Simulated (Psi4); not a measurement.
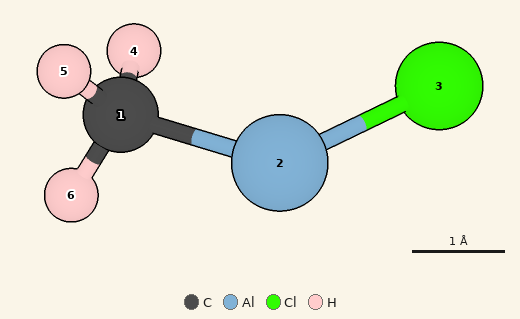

Fig. 1: The structure as given in the input (ball-and-stick view, seen at an oblique angle; atoms are numbered from 1 in the order of the input). Sticks mark near contacts.

CH$_{3}$AlCl: excited-state calculation

The run: excited-state calculation of CH$_{3}$AlCl, multiplicity 2, SMILES [CH3][Al][Cl]. Method and program: TDDFT (BHLYP)/jun-cc-pV(D+d)Z, UKS (Psi4 1.11).

The geometry comes from this level: PBE0-D4/def2-TZVP.

### The input (job.in)
```python
memory 1600 mb

molecule {
  0 2
  C
  Al 1 r2
  Cl 2 r3 1 a3
  H 1 r4 2 a4 3 d4
  H 1 r5 4 a5 2 d5
  H 1 r6 4 a6 5 d6

  r2 = 1.964419
  r3 = 2.122329
  a3 = 117.41207
  r4 = 1.092749
  a4 = 110.18588
  d4 = 0.07901
  r5 = 1.093652
  a5 = 109.12819
  d5 = 121.4003
  r6 = 1.093683
  a6 = 109.13094
  d6 = 117.1908
  units angstrom
  symmetry c1
}

set {
  basis jun-cc-pV(D+d)Z
  reference uks
  save_jk true
}

from psi4.driver.procrouting.response.scf_response import tdscf_excitations
e, wfn = energy('bhhlyp', return_wfn=True)
states = tdscf_excitations(wfn, states=6, tda=False)
```

Run on 1 thread of Intel Xeon (Granite Rapids), 64 GiB of memory available, shared host.

Launch command:
```bash
psi4 -i job.in -o job.out -n 1
```

### What the program printed
```
Psi4 1.11 release

   => Loading Basis Set <=

    Name: JUN-CC-PV(D+D)Z
    Role: ORBITAL
    Keyword: BASIS

         ---------------------------------------------------------
                                   SCF
                              UKS Reference
                        1 Threads,   1525 MiB Core
         ---------------------------------------------------------

  ==> Geometry <==

    Molecular point group: c1
    Full point group: C1

    Geometry (in Angstrom), charge = 0, multiplicity = 2:

       Center              X                  Y                   Z               Mass
    ------------   -----------------  -----------------  -----------------  -----------------
         C           -0.000001261121     0.855660751788    -2.009967597798    12.000000000000
         AL          -0.000001261121     0.855660751788    -0.045548597798    26.981538530000
         CL          -0.000001261121    -1.028369793072     0.931543665133    34.968852682000
         H           -0.001415589062    -0.169968542005    -2.387039114082     1.007825032230
         H            0.882662723402     1.376569164771    -2.391587058535     1.007825032230
         H           -0.881154598024     1.379105376577    -2.391696593466     1.007825032230

  Running in c1 symmetry.

  Rotational constants: A =      0.78523  B =      0.11452  C =      0.10184 [cm^-1]
  Rotational constants: A =  23540.57648  B =   3433.35220  C =   3053.09654 [MHz]
  Nuclear repulsion =  116.150327733225041

  Charge       = 0
  Multiplicity = 2
  Electrons    = 39
  Nalpha       = 20
  Nbeta        = 19

  ==> Algorithm <==

  SCF Algorithm Type is DF.
  DIIS enabled.
  MOM disabled.
  Fractional occupation disabled.
  Guess Type is SAD.
  Energy threshold   = 1.00e-06
  Density threshold  = 1.00e-06
  Integral threshold = 1.00e-12

  ==> Primary Basis <==

  Basis Set: JUN-CC-PV(D+D)Z
    Blend: JUN-CC-PV(D+D)Z
    Number of shells: 39
    Number of basis functions: 87
    Number of Cartesian functions: 92
    Spherical Harmonics?: true
    Max angular momentum: 2

  ==> DFT Potential <==

   => LibXC <=

    Version 7.1.2

   => Composite Functional: BHANDHLYP <=

    BHandHLYP Hyb-GGA Exchange-Correlation Functional

    Defined through Gaussian implementation.

    Deriv               =              1
    GGA                 =           TRUE
    Meta                =          FALSE

    Exchange Hybrid     =           TRUE
    MP2 Hybrid          =          FALSE

   => Exchange Functionals <=

    0.5000         Becke 88

   => Exact (HF) Exchange <=

    0.5000               HF

   => Correlation Functionals <=

    1.0000   Lee, Yang & Parr

   => LibXC Density Thresholds  <==

    XC_HYB_GGA_XC_BHANDHLYP:  1.00E-15

   => Molecular Quadrature <=

    Radial Scheme          =       TREUTLER
    Pruning Scheme         =           NONE
    Nuclear Scheme         =       TREUTLER

    Blocking Scheme        =         OCTREE
    BS radius alpha        =              1
    Pruning alpha          =              1
    Radial Points          =             75
    Spherical Points       =            302
    Total Points           =         131900
    Total Blocks           =           1070
    Max Points             =            256
    Max Functions          =             87
    Weights Tolerance      =       1.00E-15

   => Loading Basis Set <=

    Name: (JUN-CC-PV(D+D)Z AUX)
    Role: JKFIT
    Keyword: DF_BASIS_SCF

  ==> Integral Setup <==

  DFHelper Memory: AOs need 0.024 GiB; user supplied 0.837 GiB.
  SCF_SUBTYPE=INCORE selected. In-core MEM_DF algorithm will be used.
  Using in-core AOs.

  ==> MemDFJK: Density-Fitted J/K Matrices <==

    J tasked:                   Yes
    K tasked:                   Yes
    wK tasked:                   No
    Memory [MiB]:               857
    Algorithm:                 Core
    Schwarz Cutoff:           1E-12
    Mask sparsity (%):       0.7927
    Fitting Condition:        1E-10

   => Auxiliary Basis Set <=

  Basis Set: (JUN-CC-PV(D+D)Z AUX)
    Blend: JUN-CC-PVDZ-JKFIT
    Number of shells: 132
    Number of basis functions: 390
    Number of Cartesian functions: 446
    Spherical Harmonics?: true
    Max angular momentum: 3

  Cached 100.0% of DFT collocation blocks in 0.280 [GiB].

  Minimum eigenvalue in the overlap matrix is 1.9577329036E-03.
  Reciprocal condition number of the overlap matrix is 2.9449261498E-04.
    Using symmetric orthogonalization.

  ==> Pre-Iterations <==

  SCF Guess: Superposition of Atomic Densities via on-the-fly atomic UHF (no occupation information).

   -------------------------
    Irrep   Nso     Nmo
   -------------------------
     A         87      87
   -------------------------
    Total      87      87
   -------------------------

  ==> Iterations <==

                           Total Energy        Delta E     RMS |[F,P]|

   @DF-UKS iter SAD:  -741.92791417614717   -7.41928e+02   0.00000e+00
   @DF-UKS iter   1:  -742.32912321710353   -4.01209e-01   7.47173e-03 DIIS/ADIIS
   @DF-UKS iter   2:  -742.35351214266188   -2.43889e-02   6.71668e-03 DIIS/ADIIS
   @DF-UKS iter   3:  -742.56113134243549   -2.07619e-01   4.90535e-04 DIIS/ADIIS
   @DF-UKS iter   4:  -742.56234348727946   -1.21214e-03   2.15872e-04 DIIS/ADIIS
   @DF-UKS iter   5:  -742.56256849431804   -2.25007e-04   3.90784e-05 DIIS
   @DF-UKS iter   6:  -742.56258364750647   -1.51532e-05   1.79150e-05 DIIS
   @DF-UKS iter   7:  -742.56258586997228   -2.22247e-06   4.55624e-06 DIIS
   @DF-UKS iter   8:  -742.56258612408533   -2.54113e-07   1.46622e-06 DIIS
   @DF-UKS iter   9:  -742.56258615613922   -3.20539e-08   6.08280e-07 DIIS
  Energy and wave function converged.

  ==> Post-Iterations <==

   Electrons on quadrature grid:
      Nalpha   =   20.0000091395 ; deviation = 9.139e-06
      Nbeta    =   19.0000099316 ; deviation = 9.932e-06
      Ntotal   =   39.0000190711 ; deviation = 1.907e-05

   @Spin Contamination Metric:   3.558362021E-03
   @S^2 Expected:                7.500000000E-01
   @S^2 Observed:                7.535583620E-01
   @S   Expected:                5.000000000E-01
   @S   Observed:                5.000000000E-01

    Orbital Energies [Eh]
    ---------------------

    Alpha Occupied:

       1A   -102.783621     2A    -57.025973     3A    -10.583857
       4A     -9.863583     5A     -7.512202     6A     -7.508773
       7A     -7.508448     8A     -4.465608     9A     -2.928670
      10A     -2.928243    11A     -2.924626    12A     -0.914540
      13A     -0.797337    14A     -0.482643    15A     -0.474456
      16A     -0.473054    17A     -0.396554    18A     -0.384832
      19A     -0.377598    20A     -0.244672

    Alpha Virtual:

      21A     -0.028722    22A      0.008575    23A      0.015913
      24A      0.025121    25A      0.030251    26A      0.078379
      27A      0.080785    28A      0.085650    29A      0.086297
      30A      0.100580    31A      0.113985    32A      0.122208
      33A      0.138730    34A      0.156677    35A      0.185533
      36A      0.191840    37A      0.241194    38A      0.288667
      39A      0.295635    40A      0.314622    41A      0.318276
      42A      0.329391    43A      0.341152    44A      0.344761
      45A      0.404358    46A      0.491489    47A      0.538836
      48A      0.642767    49A      0.659342    50A      0.691792
      51A      0.735803    52A      0.754236    53A      0.757873
      54A      0.761740    55A      0.773872    56A      0.788728
      57A      0.844404    58A      0.874576    59A      0.875018
      60A      0.936262    61A      1.017632    62A      1.137242
      63A      1.173236    64A      1.233224    65A      1.338812
      66A      1.500455    67A      1.655352    68A      1.717100
      69A      1.724231    70A      1.808387    71A      1.828310
      72A      2.024797    73A      2.150765    74A      2.190821
      75A      2.203103    76A      2.218266    77A      2.261293
      78A      2.316497    79A      2.329667    80A      2.559358
      81A      2.573972    82A      2.601903    83A      5.418686
      84A      5.419500    85A      5.454068    86A      5.470198
      87A      5.573514

    Beta Occupied:

       1A   -102.782817     2A    -57.022847     3A    -10.579890
       4A     -9.862748     5A     -7.510081     6A     -7.508374
       7A     -7.507361     8A     -4.460523     9A     -2.926363
      10A     -2.923420    11A     -2.918840    12A     -0.909071
      13A     -0.787970    14A     -0.476332    15A     -0.470844
      16A     -0.461580    17A     -0.383711    18A     -0.383280
      19A     -0.362202

    Beta Virtual:

      20A     -0.069950    21A     -0.013447    22A      0.011405
      23A      0.016884    24A      0.031815    25A      0.032644
      26A      0.079183    27A      0.083930    28A      0.086004
      29A      0.090692    30A      0.105232    31A      0.114316
      32A      0.122011    33A      0.142325    34A      0.162040
      35A      0.189461    36A      0.193788    37A      0.247532
      38A      0.294425    39A      0.298715    40A      0.321600
      41A      0.322576    42A      0.348271    43A      0.357012
      44A      0.366811    45A      0.411791    46A      0.496546
      47A      0.546539    48A      0.643672    49A      0.661585
      50A      0.704515    51A      0.739106    52A      0.757544
      53A      0.759473    54A      0.764771    55A      0.776800
      56A      0.794682    57A      0.850099    58A      0.876184
      59A      0.881498    60A      0.938462    61A      1.020092
      62A      1.142334    63A      1.179185    64A      1.236253
      65A      1.341930    66A      1.500514    67A      1.661847
      68A      1.718183    69A      1.725793    70A      1.812816
      71A      1.833996    72A      2.026642    73A      2.152807
      74A      2.193528    75A      2.203608    76A      2.220044
      77A      2.263141    78A      2.317890    79A      2.331607
      80A      2.560965    81A      2.576095    82A      2.603376
      83A      5.418896    84A      5.419711    85A      5.454537
      86A      5.470982    87A      5.574242

    Final Occupation by Irrep:
              A
    DOCC [    19 ]
    SOCC [     1 ]
    NA   [    20 ]
    NB   [    19 ]

  @DF-UKS Final Energy:  -742.56258615613922

   => Energetics <=

    Nuclear Repulsion Energy =            116.1503277332250406
    One-Electron Energy =               -1256.9513434440741548
    Two-Electron Energy =                 425.7128027892732121
    DFT Exchange-Correlation Energy =     -27.4743732345633518
    Empirical Dispersion Energy =           0.0000000000000000
    VV10 Nonlocal Energy =                  0.0000000000000000
    Total Energy =                       -742.5625861561392185

  UHF NO Occupations:
  HONO-2 :   18  A 1.9997977
  HONO-1 :   19  A 1.9985406
  HONO-0 :   20  A 1.0000000
  LUNO+0 :   21  A 0.0014594
  LUNO+1 :   22  A 0.0002023
  LUNO+2 :   23  A 0.0000529
  LUNO+3 :   24  A 0.0000198

Computation Completed

Properties will be evaluated at   0.000000,   0.000000,   0.000000 [a0]

Properties computed using the SCF density matrix

 Multipole Moments:

 ------------------------------------------------------------------------------------
     Multipole            Electronic (a.u.)      Nuclear  (a.u.)        Total (a.u.)
 ------------------------------------------------------------------------------------

 L = 1.  Multiply by 2.5417464519 to convert [e a0] to [Debye]
 Dipole X            :         -0.0000835            0.0000891            0.0000056
 Dipole Y            :         -1.8655198            2.5718677            0.7063480
 Dipole Z            :          6.9936845           -7.5324820           -0.5387975
 Magnitude           :                                                    0.8883863

 ------------------------------------------------------------------------------------

	total time  =          5 seconds =       0.08 minutes

******************************************************************************************
**********                               WARNING                                **********
**********       The names of excited state variables changed between 1.5       **********
**********     and 1.6. For a quick solution, remove the symmetry specifier     **********
**********   from the variable name. For full details, see 'Notes on Psivars'   **********
**********                        in the documentation.                         **********
******************************************************************************************

         ---------------------------------------------------------
                         TDSCF excitation energies
         ---------------------------------------------------------

  ==> Options <==

     Residual threshold  : 1.0000e-04
     Initial guess       : denominators
     Reference           : UHF
     Solver type         : RPA (Hamiltonian)

  ==> Requested Excitations <==

      6 singlet states with A symmetry

  ==> Seeking the lowest 6 singlet states with A symmetry

                        Generalized Hamiltonian Solver

  ==> Options <==

    Max number of iterations        = 60
    Eigenvector tolerance           = 1.0000e-04
    Max number of expansion vectors = 1200

  => Iterations <=
                              Max[D[value]]     Max[|R|]   # vectors
  HamiltonianSolver iter   1:   2.14456e-01  1.60523e-01     24
  HamiltonianSolver iter   2:   9.15709e-03  5.54666e-02     36
  HamiltonianSolver iter   3:   1.98023e-03  3.28340e-02     48
  HamiltonianSolver iter   4:   5.38060e-04  1.22779e-02     60
  HamiltonianSolver iter   5:   4.22634e-05  3.20570e-03     72
  HamiltonianSolver iter   6:   2.41174e-06  9.97983e-04     84
  HamiltonianSolver iter   7:   2.10217e-07  8.88735e-04     94
  HamiltonianSolver iter   8:   7.06798e-04  2.21409e-02     98
  HamiltonianSolver iter   9:   8.18243e-05  5.66300e-03    100
  HamiltonianSolver iter  10:   5.50918e-06  1.43978e-03    102
  HamiltonianSolver iter  11:   3.68830e-07  4.16281e-04    104
  HamiltonianSolver iter  12:   2.96895e-08  1.13357e-04    106
  HamiltonianSolver iter  13:   2.12722e-09  5.01629e-05    108      Converged

******************************************************************************************
**********                               WARNING                                **********
**********  Length-gauge rotatory strengths are **NOT** gauge-origin invariant  **********
******************************************************************************************

                                    Excitation Energy         Total Energy        Oscillator Strength             Rotatory Strength
     #   Sym: GS->ES (Trans)        au              eV              au          au (length)    au (velocity)    au (length)    au (velocity)
    ---- -------------------- --------------- --------------- --------------- --------------- --------------- --------------- ---------------
     1        A->A (1 A)       0.09938         2.70421        -742.46321       0.0406          0.0452          0.0000          0.0000
     2        A->A (1 A)       0.17364         4.72511        -742.38894       0.0072          0.0083          0.0000          0.0000
     3        A->A (1 A)       0.18006         4.89980        -742.38252       0.1218          0.1178         -0.0000         -0.0000
     4        A->A (1 A)       0.18872         5.13545        -742.37386       0.1025          0.1085          0.0000          0.0000
     5        A->A (1 A)       0.19811         5.39089        -742.36447       0.1331          0.1242         -0.0000         -0.0000
     6        A->A (1 A)       0.20822         5.66593        -742.35437       0.0160          0.0159         -0.0000         -0.0000

Contributing excitations and de-excitations
Only contributions with abs(coeff) > 1.00e-01 will be printed:

Excited State    1 (1 A):   0.09938 au   458.49 nm f = 0.0406
Alpha orbitals:
  Sums of squares: Xssq =  9.930885e-01; Yssq =  7.374499e-04; Xssq - Yssq =  9.923511e-01
     20a (a) ->  21a (a)   -0.974157 (94.898%)
     20a (a) ->  25a (a)    0.191273 ( 3.659%)
Beta orbitals:
  Sums of squares: Xssq =  1.011039e-02; Yssq =  2.461486e-03; Xssq - Yssq =  7.648907e-03

Excited State    2 (1 A):   0.17364 au   262.39 nm f = 0.0072
Alpha orbitals:
  Sums of squares: Xssq =  4.335292e-01; Yssq =  2.428570e-03; Xssq - Yssq =  4.311006e-01
     20a (a) ->  22a (a)    0.549660 (30.213%)
     20a (a) ->  23a (a)   -0.158486 ( 2.512%)
     20a (a) ->  24a (a)    0.155859 ( 2.429%)
     20a (a) ->  27a (a)   -0.131231 ( 1.722%)
     20a (a) ->  30a (a)    0.212404 ( 4.512%)
Beta orbitals:
  Sums of squares: Xssq =  5.700242e-01; Yssq =  1.124870e-03; Xssq - Yssq =  5.688994e-01
     18a (b) ->  20a (b)    0.125764 ( 1.582%)
     19a (b) ->  20a (b)   -0.727814 (52.971%)

Excited State    3 (1 A):   0.18006 au   253.04 nm f = 0.1218
Alpha orbitals:
  Sums of squares: Xssq =  9.916901e-01; Yssq =  4.659319e-04; Xssq - Yssq =  9.912242e-01
     20a (a) ->  22a (a)    0.234843 ( 5.515%)
     20a (a) ->  23a (a)    0.807333 (65.179%)
     20a (a) ->  24a (a)   -0.169045 ( 2.858%)
     20a (a) ->  26a (a)    0.328623 (10.799%)
     20a (a) ->  27a (a)    0.261915 ( 6.860%)
     20a (a) ->  28a (a)    0.255283 ( 6.517%)
Beta orbitals:
  Sums of squares: Xssq =  9.333141e-03; Yssq =  5.573458e-04; Xssq - Yssq =  8.775795e-03

Excited State    4 (1 A):   0.18872 au   241.43 nm f = 0.1025
Alpha orbitals:
  Sums of squares: Xssq =  6.045127e-01; Yssq =  1.862709e-03; Xssq - Yssq =  6.026500e-01
     20a (a) ->  22a (a)    0.723903 (52.404%)
     20a (a) ->  24a (a)    0.210583 ( 4.435%)
     20a (a) ->  30a (a)    0.107779 ( 1.162%)
Beta orbitals:
  Sums of squares: Xssq =  3.980196e-01; Yssq =  6.695861e-04; Xssq - Yssq =  3.973500e-01
     18a (b) ->  20a (b)   -0.115372 ( 1.331%)
     19a (b) ->  20a (b)    0.610492 (37.270%)

Excited State    5 (1 A):   0.19811 au   229.99 nm f = 0.1331
Alpha orbitals:
  Sums of squares: Xssq =  9.884012e-01; Yssq =  2.060615e-04; Xssq - Yssq =  9.881951e-01
     20a (a) ->  22a (a)    0.177372 ( 3.146%)
     20a (a) ->  23a (a)   -0.250535 ( 6.277%)
     20a (a) ->  24a (a)   -0.914475 (83.626%)
     20a (a) ->  28a (a)    0.113316 ( 1.284%)
     20a (a) ->  30a (a)    0.132301 ( 1.750%)
Beta orbitals:
  Sums of squares: Xssq =  1.201433e-02; Yssq =  2.094452e-04; Xssq - Yssq =  1.180489e-02

Excited State    6 (1 A):   0.20822 au   218.82 nm f = 0.0160
Alpha orbitals:
  Sums of squares: Xssq =  2.929593e-02; Yssq =  1.047755e-03; Xssq - Yssq =  2.824818e-02
     18a (a) ->  21a (a)   -0.112534 ( 1.266%)
Beta orbitals:
  Sums of squares: Xssq =  9.723345e-01; Yssq =  5.827222e-04; Xssq - Yssq =  9.717518e-01
     18a (b) ->  20a (b)   -0.944905 (89.285%)
     19a (b) ->  20a (b)   -0.175313 ( 3.073%)

******************************************************************************************
**********                               WARNING                                **********
**********       The names of excited state variables changed between 1.5       **********
**********     and 1.6. For a quick solution, remove the symmetry specifier     **********
**********   from the variable name. For full details, see 'Notes on Psivars'   **********
**********                        in the documentation.                         **********
******************************************************************************************

    Psi4 run time: 0:00:40.22
```

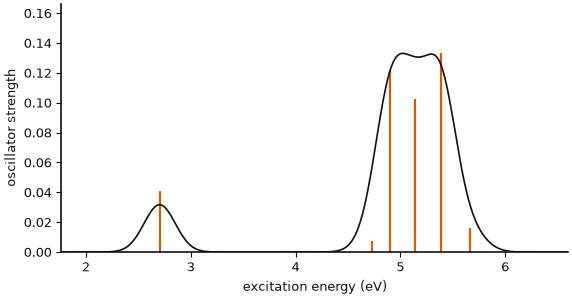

Fig. 2: Computed excitations as sticks (degenerate states added up, dark ones marked on the axis), with a Gaussian envelope of 0.35 eV full width at half maximum, scaled to the tallest. Of the 6 states the lowest lies at 2.70 eV (f = 0.041); the strongest line is at 5.39 eV, or 230 nm (f = 0.133).

### Summary

- outcome: converged
- total energy: −742.562586 hartree
- basis functions: 87
- ⟨S²⟩: 0.754
- dipole moment: 2.26 D
- lowest excitation: 2.70 eV
- wall time: 42 s
- peak memory: 0.55 GiB
